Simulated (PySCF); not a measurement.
## Atomic calculation, with input and output: Hs⁶⁷⁺

- system: Hs⁶⁷⁺, configuration 1s2 2s2 2p6 3s2 3p6 3d10 4s2 4p6 4d5, multiplicity 6.
- method: unrestricted PBE0, even-tempered 17s11p8d4f3g, non-relativistic, point nucleus (PySCF)

The input:
```python
from pyscf import gto, scf, dft, mp, cc
mol = gto.M(atom="Hs 0 0 0", charge=67, spin=5, symmetry="D2h",
            basis=gto.etbs([(0, 17, 11, 2.5), (1, 11, 15, 2.5), (2, 8, 15, 2.5), (3, 4, 65, 2.7), (4, 3, 97, 2.7)]))
mf = dft.UKS(mol, xc="PBE0")
mf.irrep_nelec = {'Ag': (8, 6), 'B1g': (2, 1), 'B2g': (2, 1), 'B3g': (2, 1), 'B1u': (3, 3), 'B2u': (3, 3), 'B3u': (3, 3)}
mf.kernel()
```

The script is an equivalent of what the driver set up; the driver started from orbitals of its own, so the log can be shorter than this script's would be, and it computed the properties (radii, ⟨L²⟩, response) afterwards. It held the occupations shell by shell, which the script's counts by irreducible representation don't always enforce.

Log (extracts):
```
damping factor = 0
level_shift factor = 0
DIIS = <class 'pyscf.scf.diis.CDIIS'>
diis_start_cycle = 1
diis_space = 10
diis_damp = 0
SCF conv_tol = 1e-09
SCF conv_tol_grad = None
number electrons alpha = 23  beta = 18
XC functionals = PBE0
    C. Adamo and V. Barone.,  J. Chem. Phys. 110, 6158 (1999)
    M. Ernzerhof and G. E. Scuseria.,  J. Chem. Phys. 110, 5029 (1999)
cycle= 1 E= -33735.9888903717  delta_E= -0.0111  |g|= 0.0197  |ddm|= 0.0757
cycle= 2 E= -33735.988891893  delta_E= -1.52e-06  |g|= 0.000943  |ddm|= 0.00222
cycle= 3 E= -33735.9888918988  delta_E= -5.83e-09  |g|= 0.000146  |ddm|= 8.25e-05
cycle= 4 E= -33735.988891899  delta_E= -1.75e-10  |g|= 1.9e-06  |ddm|= 7.34e-06
converged SCF energy = -33735.988891899  <S^2> = 8.7500164  2S+1 = 6.0000055
```

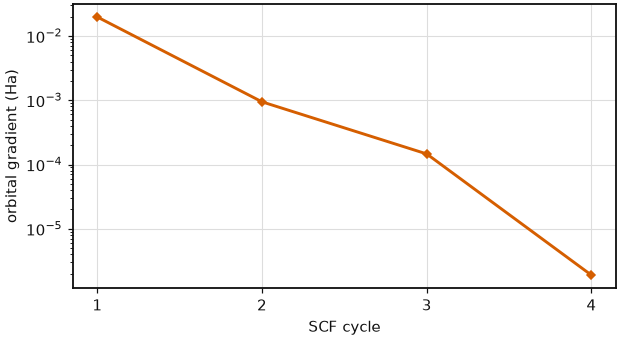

Convergence: orbital gradient against the SCF cycle. The residual falls at every step. It goes from 0.020 to 1.9×10⁻⁶ in 4 steps.

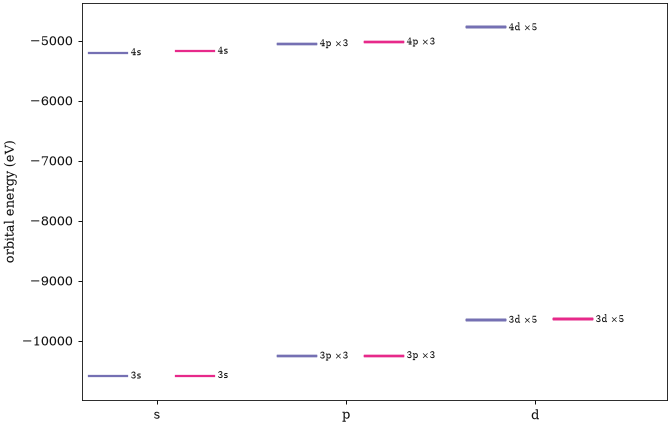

Orbital energies of the mean field, from the top down to −10.59 keV, by angular momentum, α spin at the left of each column and β at the right; ×n counts the orbitals under one label. The highest filled orbital is 4d α at −4782 eV, the lowest empty one d β at −4736 eV.

Summary:

| quantity | value |
| --- | --- |
| outcome | converged |
| total energy | −33735.9889 hartree |
| kinetic energy | 33735.8773 hartree |
| ⟨S²⟩ | 8.750 |
| SCF iterations | 4 |
| hardware | 1 CPU thread, shared host |
| CPU time | 5 s (integrals apart) |

Notes:

Relativity is left out, which matters for an atom this heavy.
